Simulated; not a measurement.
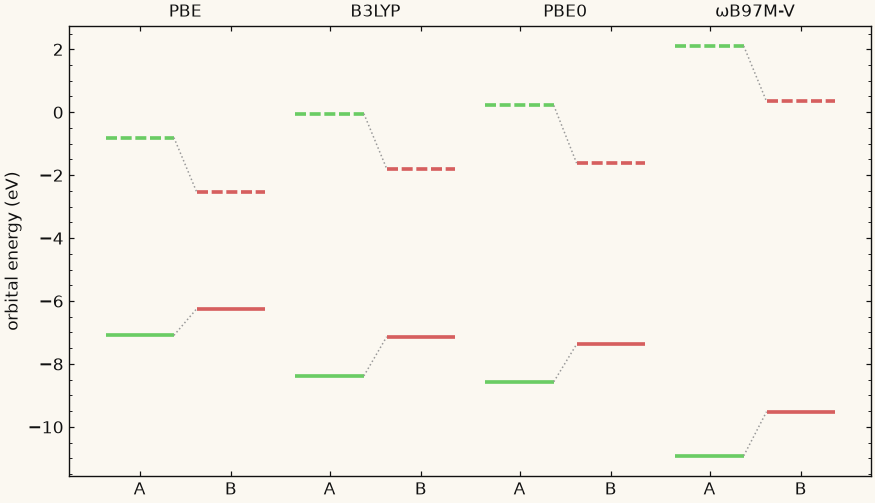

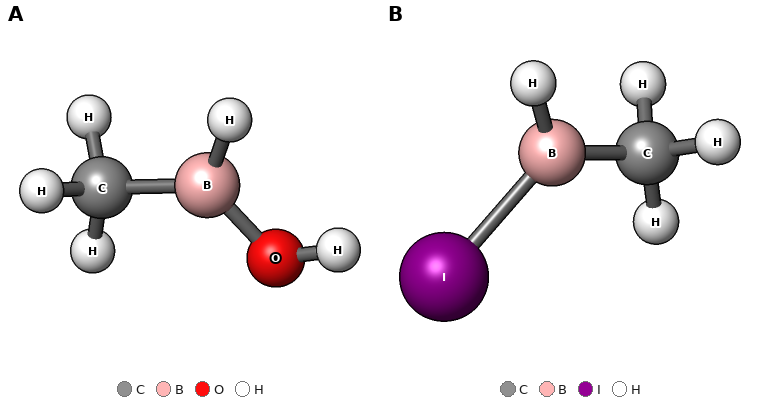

One change: A, CH₅BO (SMILES CBO), becomes B, CH₄BI (SMILES CBI). OH on B is replaced by I. HOMO (solid) and LUMO (dashed) computed in def2-TZVPP at PBE0-D4/def2-TZVP geometries, both minima by their frequencies, gas phase. Empty levels above zero depend strongly on the basis.

Q: What does the change do to HOMO and LUMO?

A: PBE: the HOMO rises by 0.85 eV, the LUMO falls by 1.73 eV, and the separation goes from 6.29 to 3.71 eV. B3LYP: the HOMO rises by 1.24 eV, the LUMO falls by 1.75 eV, and the separation goes from 8.33 to 5.34 eV. PBE0: the HOMO rises by 1.19 eV, the LUMO falls by 1.83 eV, and the separation goes from 8.78 to 5.76 eV. ωB97M-V: the HOMO rises by 1.40 eV, the LUMO falls by 1.76 eV, and the separation goes from 13.02 to 9.86 eV.

Q: Do the functionals agree on the effect?

A: They agree on the direction for both levels; the HOMO shift lies between 0.85 and 1.40 eV and the LUMO shift between −1.83 and −1.73 eV, while the separations themselves differ by up to 6.7 eV between functionals.

Known limits of this run: core potentials past krypton; spin-orbit coupling is left out, and with I it can shift these values.
